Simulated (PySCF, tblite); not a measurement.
# C4H4S: excited states

Wanted: excited states for C4H4S (`C=C=CC=S`).

Programs: tblite 0.8.0 and PySCF 2.14.0, with routines of our own; each step states its level. All values are computed. Atoms count from 0.

## 1. The starting structure

9 atoms, charge 0, multiplicity 1; geometry from: force field or distance geometry start.

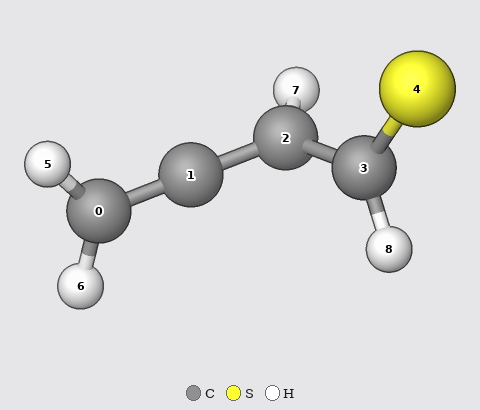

The starting geometry (carbon grey, sulfur yellow, hydrogen white).

## 2. Geometry optimisation with GFN2-xTB

The job: settings as JSON, then the geometry in Å.

```
{"job": {"kind": "relax", "xc": "GFN2-xTB", "basis": "xTB"}, "charge": 0, "multiplicity": 1}
C     -1.834800     0.342700    -0.199500
C     -0.561400     0.449600    -0.048900
C      0.741900     0.518400     0.121600
C      1.458200    -0.727100     0.022300
S      2.159700    -1.488600     1.272300
H     -2.429500     0.180100     0.676600
H     -2.203300     0.440300    -1.210400
H      1.154100     1.485400     0.299900
H      1.528700    -1.194700    -0.959000
```

Command:

```
> OMP_NUM_THREADS=1 python excited_run.py task.json out
```

The driver reads the jobs from task.json and runs them one after another.

The program printed:

```text
step      E/eV     max force
  0    -373.52244    1.844
  1    -373.54649    2.371
  2    -373.57649    0.899
  3    -373.59816    0.556
  4    -373.63123    0.394
  5    -373.64885    0.356
  6    -373.65478    0.299
  7    -373.66261    0.234
  8    -373.67035    0.320
  9    -373.68018    0.325
 10    -373.68896    0.268
 11    -373.69739    0.340
 12    -373.70783    0.328
 13    -373.72005    0.395
 14    -373.73258    0.394
 15    -373.74806    0.448
 16    -373.77082    0.499
 17    -373.80389    0.554
 18    -373.83967    0.544
 19    -373.85699    0.573
 20    -373.85098    1.002
 21    -373.87845    0.380
 22    -373.88476    0.280
 23    -373.90367    0.356
 24    -373.91595    0.376
 25    -373.92913    0.334
 26    -373.93855    0.258
 27    -373.94856    0.264
 28    -373.95918    0.281
 29    -373.96368    0.653
 30    -373.97548    0.262
 31    -373.98300    0.247
 32    -373.99459    0.246
 33    -373.99977    0.241
 34    -374.00854    0.252
 35    -374.01428    0.231
 36    -374.01981    0.148
 37    -374.02110    0.350
 38    -374.02351    0.115
 39    -374.02436    0.094
 40    -374.02608    0.090
 41    -374.02724    0.117
 42    -374.02950    0.144
 43    -374.03101    0.132
 44    -374.03204    0.093
 45    -374.03256    0.054
 46    -374.03287    0.044
 47    -374.03300    0.033
 48    -374.03306    0.023
 49    -374.03311    0.020
 50    -374.03316    0.019
 51    -374.03320    0.016
 52    -374.03323    0.016
 53    -374.03326    0.015
 54    -374.03331    0.017
 55    -374.03336    0.013
 56    -374.03339    0.012
 57    -374.03340    0.011
 58    -374.03341    0.011
 59    -374.03342    0.011
 60    -374.03344    0.012
 61    -374.03346    0.014
 62    -374.03348    0.013
 63    -374.03349    0.011
 64    -374.03351    0.010
 65    -374.03353    0.008
```

The steps of the relaxation: (not every step is listed)

```csv
step,energy from step 0 (eV),largest force (eV/Å)
0,0.0000,1.8442
1,-0.0240,2.3708
2,-0.0540,0.8992
3,-0.0757,0.5559
4,-0.1088,0.3936
5,-0.1264,0.3563
6,-0.1323,0.2988
7,-0.1402,0.2342
8,-0.1479,0.3205
13,-0.1976,0.3951
18,-0.3172,0.5440
23,-0.3812,0.3564
28,-0.4367,0.2812
33,-0.4773,0.2408
38,-0.5011,0.1146
43,-0.5086,0.1319
48,-0.5106,0.0226
53,-0.5108,0.0151
58,-0.5110,0.0109
60,-0.5110,0.0122
61,-0.5110,0.0138
62,-0.5110,0.0127
63,-0.5110,0.0111
64,-0.5111,0.0103
65,-0.5111,0.0083
```

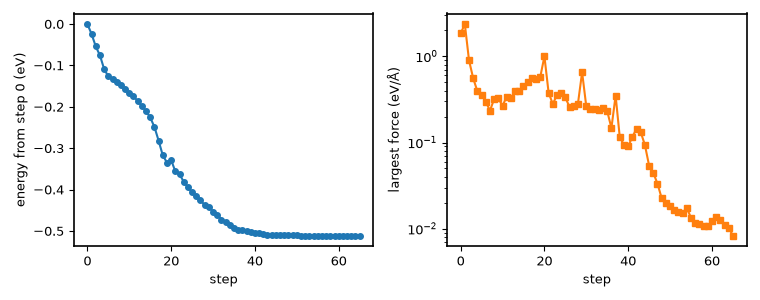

Energy and largest force along the relaxation.

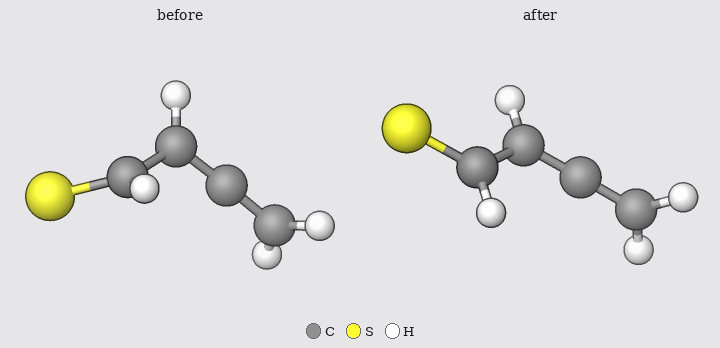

The geometry before (left) and after (right).

Distances of close pairs at the start and the end, largest changes first:

```csv
bond,before (Å),after (Å),change (Å)
C2–H7,1.066,1.083,+0.016
C2–C3,1.440,1.428,-0.013
C0–H5,1.071,1.079,+0.007
C3–S4,1.623,1.629,+0.006
C3–H8,1.089,1.086,-0.003
C0–H6,1.080,1.079,-0.001
C0–C1,1.287,1.288,+0.001
C1–C2,1.316,1.315,-0.001
```

The final coordinates are the input of the step that follows.

## 3. Infrared spectrum with GFN2-xTB

The job: settings as JSON, then the geometry in Å.

```
{"job": {"kind": "ir", "xc": "GFN2-xTB", "basis": "xTB"}, "charge": 0, "multiplicity": 1}
C     -1.854443     0.428009    -0.374542
C     -0.617609     0.402704    -0.016317
C      0.647206     0.355641     0.341643
C      1.476675    -0.781565     0.103739
S      3.045132    -0.856412     0.538082
H     -2.645276     0.096059     0.279630
H     -2.161465     0.791501    -1.342893
H      1.102950     1.202249     0.839356
H      1.020391    -1.632191    -0.393876
```

The program printed:

```text
mode    cm-1     km/mol
  1      97.8      1.28
  2     136.0      0.30
  3     328.3      3.22
  4     329.4      6.10
  5     492.7      2.15
  6     495.1      3.81
  7     790.9      0.88
  8     845.5     51.20
  9     879.5     22.79
 10     929.4      0.18
 11    1008.4      1.10
 12    1112.9      5.44
 13    1178.7     62.60
 14    1220.1      0.02
 15    1328.2    105.22
 16    1417.7     48.20
 17    2040.5    495.14
 18    2984.9     17.81
 19    3047.0      5.44
 20    3069.0      1.39
 21    3073.7      1.45
```

Which atoms move in the most intense modes:

```csv
cm⁻¹,km/mol,atoms
329,6.1,"S4 31 %, C3 24 %, C1 15 %, C0 10 %"
846,51.2,"H5 38 %, H6 38 %, C0 21 %"
880,22.8,"H7 48 %, H6 12 %, H5 12 %, H8 11 %"
1179,62.6,"H7 47 %, C3 37 %"
1328,105.2,"H6 25 %, H5 25 %, C3 16 %, H8 14 %"
1418,48.2,"C2 33 %, C0 20 %, H6 13 %, H5 13 %"
2040,495.1,"C1 68 %, C0 19 %, C2 12 %"
2985,17.8,H8 92 %
```

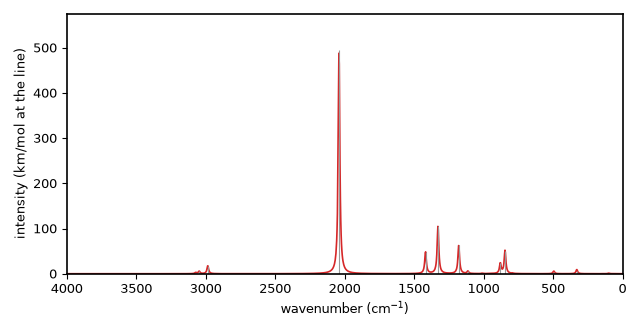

The infrared spectrum from these modes, unscaled. Lines are broadened to a width of 14 cm⁻¹ (Lorentzian).

## 4. Excited states: TDA PBE0/def2-SVPD

Settings changed since step 3:

```diff
@@ -1,2 +1,2 @@
-{"job": {"kind": "ir", "xc": "GFN2-xTB", "basis": "xTB"}, "charge": 0, "multiplicity": 1}
+{"job": {"kind": "states", "xc": "PBE0", "basis": "def2-SVPD", "tda": true, "soc": true, "nstates": 6, "ntriplets": 4, "nquad": 4}, "charge": 0, "multiplicity": 1}
 C     -1.854443     0.428009    -0.374542
```

With the program's defaults for keys left out, this is: TDA PBE0/def2-SVPD excited states, vertical, gas phase, spin-orbit mean-field couplings.

The program printed:

```text
coarse grid: 8448 points
cycle   1  E = -552.2923838276  dE =  6.507e-01  |g| = 2.884e-01  |ddm| = 7.784e+00
cycle   2  E = -552.2466904911  dE =  4.569e-02  |g| = 4.943e-01  |ddm| = 1.978e+00
cycle   3  E = -552.3197304170  dE = -7.304e-02  |g| = 1.012e-01  |ddm| = 9.404e-01
cycle   4  E = -552.3226981696  dE = -2.968e-03  |g| = 2.477e-02  |ddm| = 2.520e-01
cycle   5  E = -552.3228583399  dE = -1.602e-04  |g| = 1.092e-02  |ddm| = 9.190e-02
cycle   6  E = -552.3228894904  dE = -3.115e-05  |g| = 1.915e-03  |ddm| = 2.337e-02
cycle   7  E = -552.3228906018  dE = -1.111e-06  |g| = 9.007e-04  |ddm| = 5.492e-03
final grid: 78072 points
cycle   8  E = -552.3828834815  dE = -3.316e-06  |g| = 8.661e-03  |ddm| = 9.177e-02
cycle   9  E = -552.3828116326  dE =  7.185e-05  |g| = 1.709e-02  |ddm| = 4.082e-02
cycle  10  E = -552.3829061536  dE = -9.452e-05  |g| = 1.855e-03  |ddm| = 3.012e-02
cycle  11  E = -552.3829070521  dE = -8.985e-07  |g| = 2.880e-04  |ddm| = 3.225e-03
cycle  12  E = -552.3829070805  dE = -2.839e-08  |g| = 1.067e-04  |ddm| = 8.694e-04
cycle  13  E = -552.3829070834  dE = -2.929e-09  |g| = 2.744e-05  |ddm| = 2.268e-04
cycle  14  E = -552.3829070836  dE = -1.986e-10  |g| = 9.780e-06  |ddm| = 7.644e-05
converged SCF energy = -552.3829070836

Singlet excitations
state   eV       nm        f     d(h-e)  d(exc)  Lambda  PR(NTO)  |dmu|/D   mu/D   main configurations
  1   2.2270   556.7   0.00001   1.355   2.884   0.463   1.001    2.796    1.028   H->L 0.99
  2   4.5651   271.6   0.00031   2.217   3.510   0.385   1.016    5.428    9.179   H-2->L 0.98
  3   5.0962   243.3   0.18414   2.606   4.265   0.399   1.656    5.629    1.975   H->L+1 0.72, H-1->L 0.24
  4   5.2772   234.9   0.74377   0.522   3.591   0.626   1.901    0.865    3.086   H-1->L 0.61, H->L+1 0.27
  5   5.6720   218.6   0.00002   1.867   3.425   0.430   1.030                     H-1->L+1 0.96
  6   5.8269   212.8   0.00068   2.713   3.750   0.269   1.026                     H->L+2 0.59, H->L+3 0.39

Triplet excitations (Tamm-Dancoff)
state   eV     d(h-e)  d(exc)  Lambda  PR(NTO)   main configurations
  1   1.7234   1.302   2.821   0.461   1.003   H->L 0.98
  2   2.4775   0.188   2.874   0.823   1.037   H-1->L 0.96
  3   4.2569   2.045   3.414   0.386   1.025   H-2->L 0.95
  4   4.6933   0.052   2.352   0.763   2.203   H-3->L 0.60, H-2->L+1 0.18, H-1->L+2 0.10
S1 - T1 = 0.5036 eV

Spin-orbit couplings |<S|Hso|T>| (cm-1)
             T1       T2       T3       T4
S0      155.369    0.096   32.503    6.992
S1        0.150  117.748   27.296   51.803
S2       21.153   18.602    0.627    4.090
S3       52.074    0.258   13.498    4.514
S4       95.102    0.172   15.779    4.134
S5        1.971   14.454    0.187   13.729
S6       10.944    8.373    0.635   37.570
T1 sublevels (cm-1): 0.000 0.026 3.767   radiative rates (1/s): 3.25 0.00438 7.76e+03
```

Run time: 22 s. Hardware: 1 thread of Intel Xeon Platinum 8259CL at 2.50GHz, shared host; peak memory 0.58 GiB.

From this job:

```csv
quantity,value
S1 less T1,0.50 eV
```

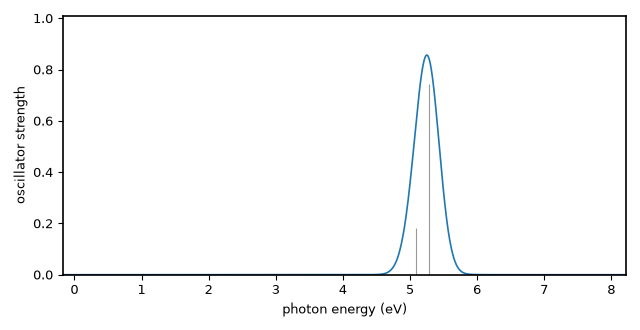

Absorption lines of the singlets. Lines are broadened to a width of 0.40 eV (Gaussian).

## 5. Excited states: TDDFT CAM-B3LYP/def2-SVPD

Settings changed since step 4:

```diff
@@ -1,2 +1,2 @@
-{"job": {"kind": "states", "xc": "PBE0", "basis": "def2-SVPD", "tda": true, "soc": true, "nstates": 6, "ntriplets": 4, "nquad": 4}, "charge": 0, "multiplicity": 1}
+{"job": {"kind": "states", "xc": "CAM-B3LYP", "basis": "def2-SVPD", "tpa": true, "nstates": 6, "nquad": 5, "ntriplets": 0}, "charge": 0, "multiplicity": 1}
 C     -1.854443     0.428009    -0.374542
```

Method: TDDFT CAM-B3LYP/def2-SVPD excited states, vertical, gas phase, two-photon moments by quadratic response.

The program printed:

```text
coarse grid: 8448 points
cycle   1  E = -552.5062285031  dE =  7.587e-01  |g| = 3.513e-01  |ddm| = 8.009e+00
cycle   2  E = -552.4768932934  dE =  2.934e-02  |g| = 5.287e-01  |ddm| = 1.748e+00
cycle   3  E = -552.5558835280  dE = -7.899e-02  |g| = 4.395e-02  |ddm| = 8.844e-01
cycle   4  E = -552.5565259264  dE = -6.424e-04  |g| = 2.564e-02  |ddm| = 1.628e-01
cycle   5  E = -552.5567350084  dE = -2.091e-04  |g| = 9.549e-03  |ddm| = 8.602e-02
cycle   6  E = -552.5567652206  dE = -3.021e-05  |g| = 2.745e-03  |ddm| = 2.464e-02
cycle   7  E = -552.5567694535  dE = -4.233e-06  |g| = 1.142e-03  |ddm| = 1.362e-02
final grid: 78072 points
cycle   8  E = -552.6264224548  dE = -1.779e-05  |g| = 2.661e-03  |ddm| = 1.244e-01
cycle   9  E = -552.6264216190  dE =  8.358e-07  |g| = 3.254e-03  |ddm| = 1.164e-02
cycle  10  E = -552.6264246540  dE = -3.035e-06  |g| = 4.690e-04  |ddm| = 5.640e-03
cycle  11  E = -552.6264247131  dE = -5.906e-08  |g| = 1.467e-04  |ddm| = 1.107e-03
cycle  12  E = -552.6264247192  dE = -6.072e-09  |g| = 6.935e-05  |ddm| = 4.969e-04
cycle  13  E = -552.6264247206  dE = -1.435e-09  |g| = 1.781e-05  |ddm| = 1.622e-04
cycle  14  E = -552.6264247207  dE = -1.392e-10  |g| = 8.033e-06  |ddm| = 6.717e-05
converged SCF energy = -552.6264247207

Singlet excitations
state   eV       nm        f     d(h-e)  d(exc)  Lambda  PR(NTO)  |dmu|/D   mu/D   delta(TPA)   sigma/GM   main configurations
  1   2.2679   546.7   0.00001   1.186   2.735   0.458   1.004    2.860    0.882        0.48      0.001   H->L 0.97
  2   4.8168   257.4   0.64854   0.540   3.027   0.779   1.228    1.734    5.396      249.93      2.124   H-1->L 0.95
  3   4.8988   253.1   0.00062   1.883   3.301   0.384   1.035    5.429    9.108        0.06      0.001   H-2->L 0.93
  4   5.8420   212.2   0.00001   1.579   3.210   0.434   1.022    4.382    0.798        0.04      0.001   H-1->L+1 0.90
  5   6.0318   205.6   0.01141   2.698   4.129   0.266   1.018    5.334    2.080       12.53      0.167   H->L+1 0.86
  6   6.4633   191.8   0.00004   1.928   3.343   0.392   1.824                                            H->L+3 0.61, H-4->L 0.34
```

Run time: 30 s. Hardware: 1 thread of Intel Xeon Platinum 8259CL at 2.50GHz, shared host; peak memory 0.61 GiB.

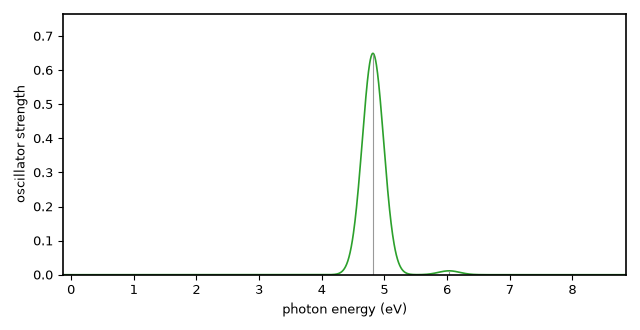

Absorption lines of the singlets. Lines are broadened to a width of 0.40 eV (Gaussian).

## 6. Outcome

| quantity | value |
| --- | --- |
| strongest single infrared mode (GFN2-xTB) | 2040 cm⁻¹, 495 km/mol |
| zero-point energy (GFN2-xTB) | 38.3 kcal/mol |
| S1 less T1 (step 4, TDA PBE0/def2-SVPD) | 0.50 eV |

**Reading.** No mode is imaginary among the 21: a minimum at this level. The strongest single mode, at 2040 cm⁻¹, moves mainly C1. GFN2-xTB is a fitted tight-binding method: band positions and strengths are rough. Its intensities can rank the bands wrongly. In step 4, the number of triplets below S1 is 1, and the largest singlet-triplet spin-orbit coupling is S0–T1, 155.37 cm⁻¹.
